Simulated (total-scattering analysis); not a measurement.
# Heating CsCl-type AlFe: what happens to the pair distribution function

432 atoms of CsCl-type AlFe were heated step by step at zero pressure. The method: classical molecular dynamics, EAM Al-Fe potential (Mendelev, Srolovitz, Ackland and Han, J. Mater. Res. 20, 208 (2005)). On the left stands the X-ray G(r) at three temperatures, each an average over 5.2 ps, on the right the mean square displacement along one direction.

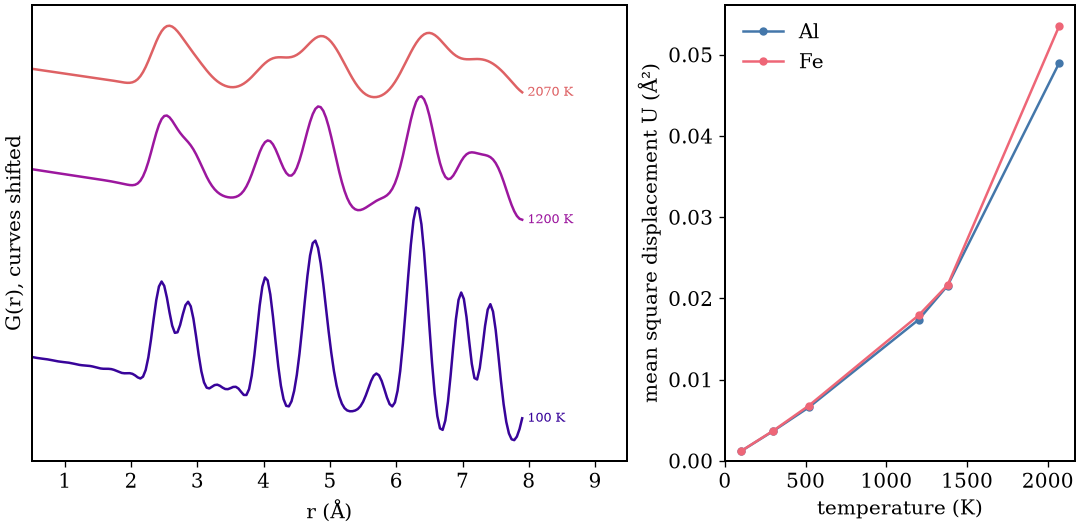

The peaks of G(r) are the distances between atoms; small ripples between them can come from the limited range of Q. Heating makes them wider and lower, since every atom swings further: U of Al grows from 0.0037 Å² at 300 K to 0.049 Å² at 2070 K. Over that range T rises 6.9-fold and U between 13.3-fold (Al) and 14.4-fold (Fe), far more than in proportion: at the highest temperature the vibrations are no longer harmonic at all. The motion is classical, so U goes to zero with the temperature; real atoms keep their zero-point motion. None of the runs shown melted in its few picoseconds. A small perfect crystal without a surface can be heated well beyond its melting point before it melts.

Unless a measurement is named, the values are calculated.

Run time: 62 s on 1 thread of Arm Neoverse V2, shared host (LAMMPS, dynamics of 58169 steps in all, AlFe, 432 atoms).
